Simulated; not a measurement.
**Molecular dynamics, with input and output: C$_{2}$H$_{2}$F$_{4}$**

- system: C$_{2}$H$_{2}$F$_{4}$
- method: PBE-QIDH/6-31G**, RKS

The geometry comes from this level: PBE0-D4/def2-TZVP. Figures and captions count atoms from 1; the log counts them from 0 in places.

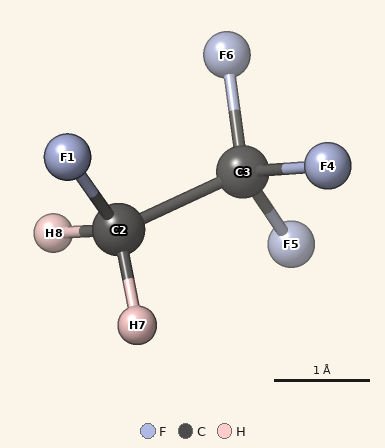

The structure as given in the input (ball-and-stick view, seen at a tilt; atoms are numbered from 1 in the order of the input). Bond lengths as drawn: C–C 1.51 Å, C–F 1.33 to 1.36 Å and C–H 1.09 Å.

Key numbers

```json
{"quantity": "outcome", "value": "finished"}
{"quantity": "mean temperature over the second half", "value": "49 K"}
{"quantity": "trajectory", "value": "20 steps, 10 fs"}
{"quantity": "ensemble", "value": "nvt_nose_hoover"}
{"quantity": "temperature in the input", "value": "100 K"}
{"quantity": "time step", "value": "0.5 fs"}
{"quantity": "potential energy (last step)", "value": "−476.131876 hartree"}
{"quantity": "SCF energy (last step)", "value": "−475.778655 hartree"}
{"quantity": "basis functions (last step)", "value": "100"}
{"quantity": "largest force (last step)", "value": "0.817 eV/Å"}
{"quantity": "SCF solution under orbital rotations (last step)", "value": "stable"}
{"quantity": "dipole moment (last step)", "value": "1.92 D"}
{"quantity": "hardware", "value": "1 thread of Arm Neoverse V2, 24 GiB of memory available, shared host"}
{"quantity": "wall time", "value": "3.7 min"}
{"quantity": "peak memory", "value": "0.24 GiB"}
```

Notes

So short a trajectory is not equilibrated. The mean temperature stays far from the 100 K of the thermostat over the second half: the run isn't equilibrated.

Input file
```yaml
crystal:
  periodic: [false, false, false]
  atoms:
    - symbol: F
      position_ang: [-0.224600, -1.506500, 0.915200]
    - symbol: C
      position_ang: [-0.211200, -0.737800, -0.211700]
    - symbol: C
      position_ang: [0.211200, 0.674300, 0.135500]
    - symbol: F
      position_ang: [1.434400, 0.711300, 0.662400]
    - symbol: F
      position_ang: [0.217100, 1.411800, -0.982100]
    - symbol: F
      position_ang: [-0.624600, 1.243600, 1.002900]
    - symbol: H
      position_ang: [0.502000, -1.148600, -0.930100]
    - symbol: H
      position_ang: [-1.212300, -0.705100, -0.647900]
basis:
  gaussian:
    orbitals: 6-31G_st__st_.json
hamiltonian:
  xc: {name: PBE-QIDH}
md:
  timestep: 0.5 fs
  n_steps: 20
  ensemble: nvt_nose_hoover
  temperature: 100
  initial_velocities: maxwell_boltzmann
  seed: 43
```

Launched with:
```bash
dft run molecule.yaml --threads 1 --pin off --max-ram 2610MiB --events-out events.jsonl --progress --plain --runs-dir runs
```

Output
```
Functional definition: PBE-QIDH
  name "PBE-QIDH"
  parameter a = 3^(-1/3)
  parameter c = 1/3
  exchange = (1 - a)*pbe_x + a*exact_x
  correlation = (1 - c)*pbe_c + c*(mp2_os + mp2_ss)
982 factors; integrals over basis functions are off by at most 3.3e-4 eV
mean field evaluation 1: about -12943.5920 eV, gradient 4.2e1 eV
mean field evaluation 2: about -12943.6523 eV, gradient 4.2e1 eV
mean field evaluation 4: about -12946.5998 eV, gradient 2.5e0 eV
mean field evaluation 8: about -12946.6181 eV, gradient 6.2e-2 eV
mean field evaluation 16: about -12946.6181 eV, gradient 1.5e-5 eV
mean field -12946.61808714 eV, -475.7794391696 hartree, gradient 3.2e-6 eV, S^2 0.000000; 0 other end points of the search recorded, 0 dependent functions left out
6 core orbitals not correlated: weight in the atoms' cores, before any rotation towards them, 1.000 or more for the frozen orbitals, at most 0.000 for the correlated occupied ones
reference -12946.61809090 eV, -475.7794393076 hartree; 19, 19 occupied and 75, 75 virtual orbitals, 982 factors
second order -28.86504379 eV of doubles, -0.00000000 eV of singles
the calculation of the forces begins
md step     0: t =     0.00 fs  T =   100.0 K  F+E_penalty+E_count = -12956.23976841 eV  E_kin = 0.077556 eV  conserved = -12956.16221241 eV  (37 SCF iters)
these checks for a lower state are left out or cut short: starts, cluster_reference, orbital_swaps, neighbouring_geometries, increment
982 factors; integrals over basis functions are off by at most 3.2e-4 eV
mean field -12946.62090539 eV, -475.7795427382 hartree, gradient 2.7e-6 eV, S^2 0.000000; 0 other end points of the search recorded, 0 dependent functions left out
6 core orbitals not correlated: weight in the atoms' cores, before any rotation towards them, 1.000 or more for the frozen orbitals, at most 0.000 for the correlated occupied ones
reference -12946.62090914 eV, -475.7795428760 hartree; 19, 19 occupied and 75, 75 virtual orbitals, 982 factors
second order -28.85697081 eV of doubles, -0.00000000 eV of singles
the calculation of the forces begins
md step     1: t =     0.50 fs  T =   100.1 K  F+E_penalty+E_count = -12956.23989566 eV  E_kin = 0.077666 eV  conserved = -12956.16222999 eV  (33 SCF iters)
[... from here on the SCF iterations and repeated set-up lines of each step are left out, up to the last step ...]
md step     2: t =     1.00 fs  T =    96.7 K  F+E_penalty+E_count = -12956.23718460 eV  E_kin = 0.074980 eV  conserved = -12956.16220493 eV  (32 SCF iters)
md step     3: t =     1.50 fs  T =    90.1 K  F+E_penalty+E_count = -12956.23203125 eV  E_kin = 0.069890 eV  conserved = -12956.16214181 eV  (32 SCF iters)
md step     4: t =     2.00 fs  T =    81.7 K  F+E_penalty+E_count = -12956.22542414 eV  E_kin = 0.063366 eV  conserved = -12956.16205922 eV  (33 SCF iters)
md step     5: t =     2.50 fs  T =    73.1 K  F+E_penalty+E_count = -12956.21865287 eV  E_kin = 0.056670 eV  conserved = -12956.16198397 eV  (33 SCF iters)
md step     6: t =     3.00 fs  T =    65.7 K  F+E_penalty+E_count = -12956.21289268 eV  E_kin = 0.050955 eV  conserved = -12956.16194037 eV  (31 SCF iters)
md step     7: t =     3.50 fs  T =    60.5 K  F+E_penalty+E_count = -12956.20882846 eV  E_kin = 0.046894 eV  conserved = -12956.16193985 eV  (31 SCF iters)
md step     8: t =     4.00 fs  T =    57.4 K  F+E_penalty+E_count = -12956.20647748 eV  E_kin = 0.044510 eV  conserved = -12956.16197616 eV  (33 SCF iters)
md step     9: t =     4.50 fs  T =    55.8 K  F+E_penalty+E_count = -12956.20528283 eV  E_kin = 0.043266 eV  conserved = -12956.16202924 eV  (32 SCF iters)
md step    10: t =     5.00 fs  T =    54.6 K  F+E_penalty+E_count = -12956.20442151 eV  E_kin = 0.042364 eV  conserved = -12956.16207450 eV  (32 SCF iters)
md step    11: t =     5.50 fs  T =    53.0 K  F+E_penalty+E_count = -12956.20318161 eV  E_kin = 0.041110 eV  conserved = -12956.16209388 eV  (33 SCF iters)
md step    12: t =     6.00 fs  T =    50.5 K  F+E_penalty+E_count = -12956.20124766 eV  E_kin = 0.039195 eV  conserved = -12956.16208131 eV  (33 SCF iters)
md step    13: t =     6.50 fs  T =    47.4 K  F+E_penalty+E_count = -12956.19880028 eV  E_kin = 0.036792 eV  conserved = -12956.16204345 eV  (33 SCF iters)
md step    14: t =     7.00 fs  T =    44.4 K  F+E_penalty+E_count = -12956.19642022 eV  E_kin = 0.034468 eV  conserved = -12956.16199505 eV  (31 SCF iters)
md step    15: t =     7.50 fs  T =    42.5 K  F+E_penalty+E_count = -12956.19485907 eV  E_kin = 0.032956 eV  conserved = -12956.16195354 eV  (31 SCF iters)
md step    16: t =     8.00 fs  T =    42.4 K  F+E_penalty+E_count = -12956.19476502 eV  E_kin = 0.032891 eV  conserved = -12956.16193363 eV  (32 SCF iters)
md step    17: t =     8.50 fs  T =    44.6 K  F+E_penalty+E_count = -12956.19644889 eV  E_kin = 0.034575 eV  conserved = -12956.16194363 eV  (32 SCF iters)
md step    18: t =     9.00 fs  T =    48.8 K  F+E_penalty+E_count = -12956.19975129 eV  E_kin = 0.037849 eV  conserved = -12956.16198341 eV  (31 SCF iters)
md step    19: t =     9.50 fs  T =    54.3 K  F+E_penalty+E_count = -12956.20404376 eV  E_kin = 0.042094 eV  conserved = -12956.16204466 eV  (32 SCF iters)
these checks for a lower state are left out or cut short: starts, cluster_reference, orbital_swaps, neighbouring_geometries, increment
982 factors; integrals over basis functions are off by at most 3.2e-4 eV
mean field -12946.59675442 eV, -475.7786552063 hartree, gradient 3.0e-6 eV, S^2 0.000000; 0 other end points of the search recorded, 0 dependent functions left out
6 core orbitals not correlated: weight in the atoms' cores, before any rotation towards them, 1.000 or more for the frozen orbitals, at most 0.000 for the correlated occupied ones
reference -12946.59675816 eV, -475.7786553440 hartree; 19, 19 occupied and 75, 75 virtual orbitals, 982 factors
second order -28.83483173 eV of doubles, -0.00000000 eV of singles
the calculation of the forces begins
982 factors; integrals over basis functions are off by at most 3.2e-4 eV
mean field evaluation 192: about -12946.5968 eV, gradient 3.1e-3 eV
mean field -12946.59675442 eV, -475.7786552063 hartree, gradient 3.0e-6 eV, S^2 0.000000; 1 other end points of the search recorded, 0 dependent functions left out
6 core orbitals not correlated: weight in the atoms' cores, before any rotation towards them, 1.000 or more for the frozen orbitals, at most 0.000 for the correlated occupied ones
reference -12946.59675816 eV, -475.7786553440 hartree; 19, 19 occupied and 75, 75 virtual orbitals, 982 factors
second order -28.83483173 eV of doubles, -0.00000000 eV of singles
the calculation of the forces begins
md step    20: t =    10.00 fs  T =    59.8 K  F+E_penalty+E_count = -12956.20836499 eV  E_kin = 0.046365 eV  conserved = -12956.16211144 eV  (39 SCF iters)
```

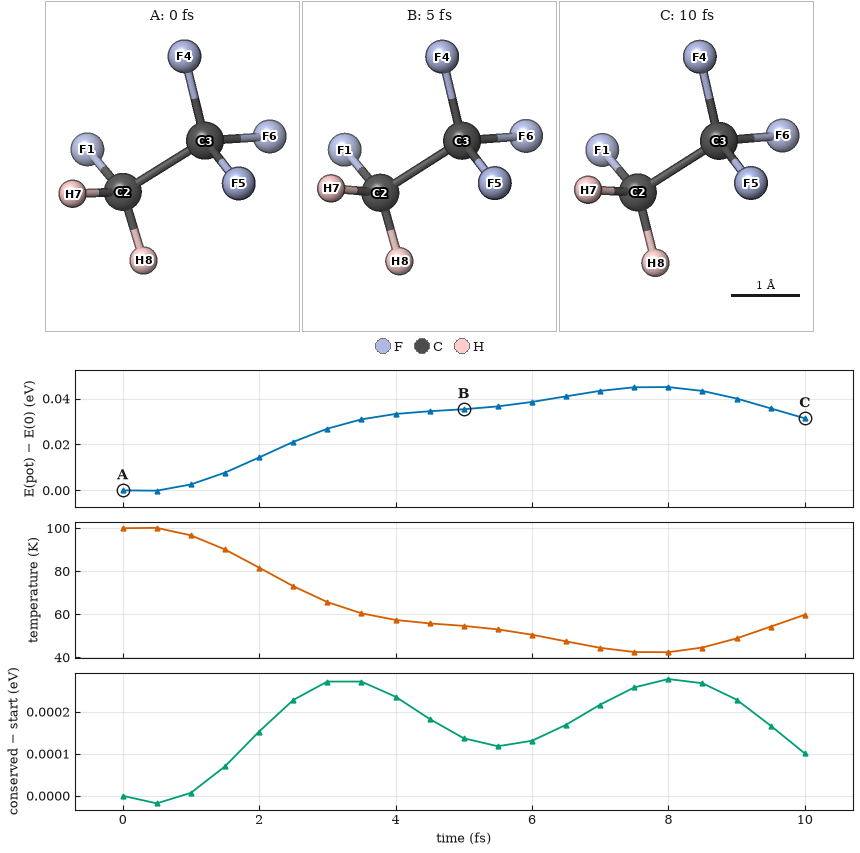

Frames of the molecular dynamics (ball-and-stick, seen at a tilt) above the curves, on which the letters mark them. The trajectory kept here has 21 frames over 10 fs. The temperature starts at 100 K, ranges from 42 to 100 K and averages 49 K over the second half. The potential energy ends 0.031 eV above its first value. The conserved quantity stays within 0.0003 eV. After an unweighted best fit of the last frame on the first, the root-mean-square displacement is 0.03 Å.

```
Total energy: -12956.20836874 eV, -476.1318755177 hartree
Atom 0 at    -0.235441    -1.495644     0.910026 Å, force    -0.195819     0.031389     0.124849 eV/Å
Atom 1 at    -0.222260    -0.725788    -0.213503 Å, force     0.662927    -0.291217    -0.379107 eV/Å
Atom 2 at     0.207249     0.672562     0.136722 Å, force    -0.051260    -0.095399     0.280366 eV/Å
Atom 3 at     1.433530     0.736046     0.649687 Å, force     0.039585    -0.341721     0.154506 eV/Å
Atom 4 at     0.232241     1.389695    -0.981278 Å, force    -0.342638     0.382584    -0.294777 eV/Å
Atom 5 at    -0.621407     1.222836     1.021502 Å, force    -0.076813     0.184107    -0.165514 eV/Å
Atom 6 at     0.545181    -1.114050    -0.892694 Å, force    -0.334834     0.015444     0.006528 eV/Å
Atom 7 at    -1.201435    -0.725098    -0.707362 Å, force     0.298853     0.114812     0.273150 eV/Å
Dipole moment:    -0.109139    -0.155436    -0.351820 e Å
```

Trajectory as extended XYZ (Å, eV, eV/Å), 12 of the 21 frames kept, from step=0 to step=20
```
8
Properties=species:S:1:pos:R:3:forces:R:3 step=0 time_fs=0.0 energy=-12956.23977 temperature=100.0
F    -0.2246   -1.5065    0.9152    0.0311   0.0967   0.0345
C    -0.2112   -0.7378   -0.2117    0.0095   0.1363  -0.1465
C     0.2112    0.6743    0.1355   -0.0302  -0.1292   0.0050
F     1.4344    0.7113    0.6624   -0.0864  -0.0526  -0.0411
F     0.2171    1.4118   -0.9821   -0.0107  -0.0824   0.0653
F    -0.6246    1.2436    1.0029    0.0329  -0.0836  -0.0608
H     0.5020   -1.1486   -0.9301   -0.1395   0.1005   0.0991
H    -1.2123   -0.7051   -0.6479    0.1932   0.0142   0.0445
8
Properties=species:S:1:pos:R:3:forces:R:3 step=2 time_fs=1.0 energy=-12956.23718 temperature=96.7
F    -0.2254   -1.5055    0.9143   -0.0194   0.0793   0.0874
C    -0.2149   -0.7378   -0.2133    0.2668   0.3357   0.2852
C     0.2121    0.6755    0.1343   -0.1751  -0.2585   0.1350
F     1.4343    0.7142    0.6611   -0.0480  -0.0835  -0.0277
F     0.2189    1.4090   -0.9815   -0.0310   0.0286  -0.0437
F    -0.6244    1.2414    1.0051    0.0465  -0.0459  -0.0952
H     0.5098   -1.1388   -0.9092    0.0242  -0.0733  -0.2345
H    -1.2070   -0.7083   -0.6476   -0.0641   0.0175  -0.1065
8
Properties=species:S:1:pos:R:3:forces:R:3 step=4 time_fs=2.0 energy=-12956.22542 temperature=81.7
F    -0.2262   -1.5046    0.9135   -0.0696   0.0645   0.1351
C    -0.2183   -0.7376   -0.2147    0.5205   0.4919   0.6492
C     0.2129    0.6766    0.1333   -0.3075  -0.3684   0.2601
F     1.4341    0.7170    0.6598   -0.0108  -0.1151  -0.0129
F     0.2206    1.4063   -0.9808   -0.0526   0.1349  -0.1498
F    -0.6242    1.2392    1.0073    0.0570  -0.0083  -0.1261
H     0.5177   -1.1298   -0.8905    0.1593  -0.2191  -0.5133
H    -1.2024   -0.7112   -0.6483   -0.2964   0.0196  -0.2423
8
Properties=species:S:1:pos:R:3:forces:R:3 step=5 time_fs=2.5 energy=-12956.21865 temperature=73.1
F    -0.2266   -1.5041    0.9131   -0.0937   0.0587   0.1555
C    -0.2199   -0.7373   -0.2153    0.6386   0.5360   0.7639
C     0.2132    0.6770    0.1328   -0.3649  -0.4127   0.3176
F     1.4340    0.7184    0.6591    0.0064  -0.1310  -0.0049
F     0.2214    1.4050   -0.9805   -0.0643   0.1842  -0.1993
F    -0.6240    1.2381    1.0083    0.0605   0.0101  -0.1396
H     0.5222   -1.1259   -0.8829    0.1876  -0.2653  -0.6045
H    -1.2010   -0.7127   -0.6494   -0.3702   0.0200  -0.2887
8
Properties=species:S:1:pos:R:3:forces:R:3 step=7 time_fs=3.5 energy=-12956.20883 temperature=60.5
F    -0.2275   -1.5030    0.9124   -0.1380   0.0511   0.1871
C    -0.2226   -0.7365   -0.2159    0.8394   0.5371   0.8083
C     0.2136    0.6776    0.1321   -0.4552  -0.4754   0.4168
F     1.4339    0.7211    0.6578    0.0366  -0.1629   0.0125
F     0.2231    1.4023   -0.9801   -0.0902   0.2718  -0.2868
F    -0.6237    1.2359    1.0104    0.0631   0.0457  -0.1622
H     0.5325   -1.1202   -0.8720    0.1309  -0.2874  -0.6611
H    -1.2009   -0.7154   -0.6539   -0.3866   0.0200  -0.3147
8
Properties=species:S:1:pos:R:3:forces:R:3 step=9 time_fs=4.5 energy=-12956.20528 temperature=55.8
F    -0.2284   -1.5020    0.9117   -0.1750   0.0487   0.2047
C    -0.2247   -0.7352   -0.2158    0.9713   0.4288   0.6155
C     0.2136    0.6778    0.1317   -0.5057  -0.5006   0.4881
F     1.4337    0.7237    0.6564    0.0594  -0.1946   0.0318
F     0.2248    1.3998   -0.9797   -0.1200   0.3413  -0.3539
F    -0.6234    1.2337    1.0123    0.0591   0.0786  -0.1783
H     0.5440   -1.1172   -0.8674   -0.0642  -0.2236  -0.5630
H    -1.2044   -0.7179   -0.6612   -0.2249   0.0213  -0.2449
8
Properties=species:S:1:pos:R:3:forces:R:3 step=11 time_fs=5.5 energy=-12956.20318 temperature=53.0
F    -0.2295   -1.5009    0.9112   -0.2024   0.0500   0.2082
C    -0.2260   -0.7336   -0.2153    1.0214   0.2501   0.2757
C     0.2133    0.6776    0.1317   -0.5114  -0.4879   0.5260
F     1.4336    0.7262    0.6551    0.0735  -0.2254   0.0525
F     0.2264    1.3975   -0.9795   -0.1540   0.3904  -0.3968
F    -0.6231    1.2316    1.0142    0.0479   0.1078  -0.1878
H     0.5548   -1.1163   -0.8681   -0.3225  -0.1123  -0.3732
H    -1.2100   -0.7202   -0.6709    0.0475   0.0272  -0.1046
8
Properties=species:S:1:pos:R:3:forces:R:3 step=13 time_fs=6.5 energy=-12956.19880 temperature=47.4
F    -0.2306   -1.4997    0.9108   -0.2191   0.0522   0.2001
C    -0.2265   -0.7317   -0.2145    0.9987   0.0530  -0.0858
C     0.2125    0.6770    0.1321   -0.4723  -0.4402   0.5281
F     1.4335    0.7287    0.6538    0.0784  -0.2552   0.0743
F     0.2279    1.3954   -0.9796   -0.1920   0.4187  -0.4139
F    -0.6227    1.2295    1.0160    0.0296   0.1327  -0.1911
H     0.5626   -1.1165   -0.8724   -0.5467  -0.0009  -0.1701
H    -1.2152   -0.7222   -0.6816    0.3232   0.0397   0.0585
8
Properties=species:S:1:pos:R:3:forces:R:3 step=15 time_fs=7.5 energy=-12956.19486 temperature=42.5
F    -0.2318   -1.4986    0.9104   -0.2249   0.0524   0.1837
C    -0.2261   -0.7299   -0.2138    0.9257  -0.1187  -0.3641
C     0.2113    0.6760    0.1330   -0.3916  -0.3633   0.4950
F     1.4335    0.7310    0.6526    0.0748  -0.2833   0.0968
F     0.2293    1.3935   -0.9798   -0.2331   0.4275  -0.4059
F    -0.6223    1.2275    1.0177    0.0049   0.1531  -0.1888
H     0.5652   -1.1167   -0.8783   -0.6630   0.0744  -0.0142
H    -1.2173   -0.7239   -0.6917    0.5071   0.0581   0.1975
8
Properties=species:S:1:pos:R:3:forces:R:3 step=16 time_fs=8.0 energy=-12956.19477 temperature=42.4
F    -0.2325   -1.4980    0.9103   -0.2238   0.0509   0.1736
C    -0.2257   -0.7290   -0.2136    0.8778  -0.1856  -0.4505
C     0.2106    0.6754    0.1336   -0.3376  -0.3162   0.4661
F     1.4335    0.7321    0.6520    0.0703  -0.2966   0.1081
F     0.2299    1.3926   -0.9800   -0.2545   0.4253  -0.3932
F    -0.6221    1.2265    1.0185   -0.0095   0.1615  -0.1859
H     0.5641   -1.1166   -0.8814   -0.6682   0.0918   0.0345
H    -1.2166   -0.7245   -0.6961    0.5455   0.0689   0.2472
8
Properties=species:S:1:pos:R:3:forces:R:3 step=18 time_fs=9.0 energy=-12956.19975 temperature=48.8
F    -0.2339   -1.4968    0.9101   -0.2143   0.0438   0.1506
C    -0.2243   -0.7273   -0.2133    0.7715  -0.2711  -0.4976
C     0.2090    0.6741    0.1350   -0.2065  -0.2102   0.3860
F     1.4335    0.7341    0.6508    0.0568  -0.3210   0.1311
F     0.2312    1.3911   -0.9806   -0.2984   0.4099  -0.3525
F    -0.6218    1.2246    1.0200   -0.0417   0.1750  -0.1771
H     0.5573   -1.1157   -0.8873   -0.5673   0.0816   0.0640
H    -1.2114   -0.7252   -0.7031    0.4999   0.0920   0.2955
8
Properties=species:S:1:pos:R:3:forces:R:3 step=20 time_fs=10.0 energy=-12956.20837 temperature=59.8
F    -0.2354   -1.4956    0.9100   -0.1958   0.0314   0.1248
C    -0.2223   -0.7258   -0.2135    0.6629  -0.2912  -0.3791
C     0.2072    0.6726    0.1367   -0.0513  -0.0954   0.2804
F     1.4335    0.7360    0.6497    0.0396  -0.3417   0.1545
F     0.2322    1.3897   -0.9813   -0.3426   0.3826  -0.2948
F    -0.6214    1.2228    1.0215   -0.0768   0.1841  -0.1655
H     0.5452   -1.1140   -0.8927   -0.3348   0.0154   0.0065
H    -1.2014   -0.7251   -0.7074    0.2989   0.1148   0.2732
```

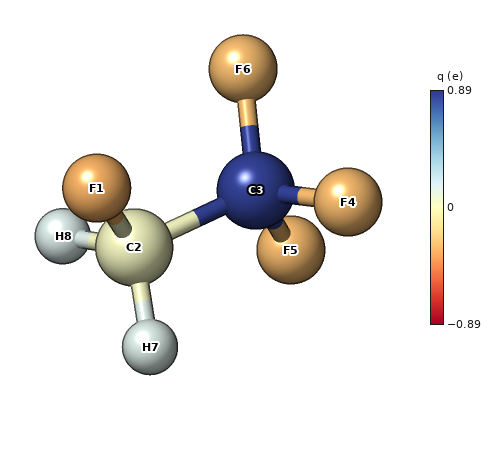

Mulliken charges, as the colour of each atom (ball-and-stick view, seen at a tilt; atoms are numbered from 1 in the order of the input). By element: F −0.32 to −0.28, C +0.03 to +0.85 and H +0.15 to +0.16 e.
